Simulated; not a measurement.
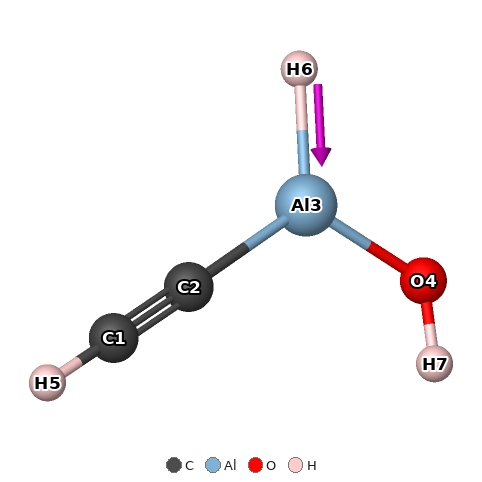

The arrows show one normal mode. Harmonic vibrations computed with RKS PBE0-D4/def2-TZVP at a stationary point of the same level.

**Describe the motion.**

Mostly Al–H stretching.

**At what wavenumber does it lie?**

1994 cm⁻¹; it is mode 12 of 15 counted from the lowest.

The PBE0-D4/def2-TZVP vibrational analysis behind this (7 atoms in its input) took 2.2 min (wall time) on 2 threads of Intel Xeon Platinum 8259CL. The host was shared, so the time is rough. The program was a development build.
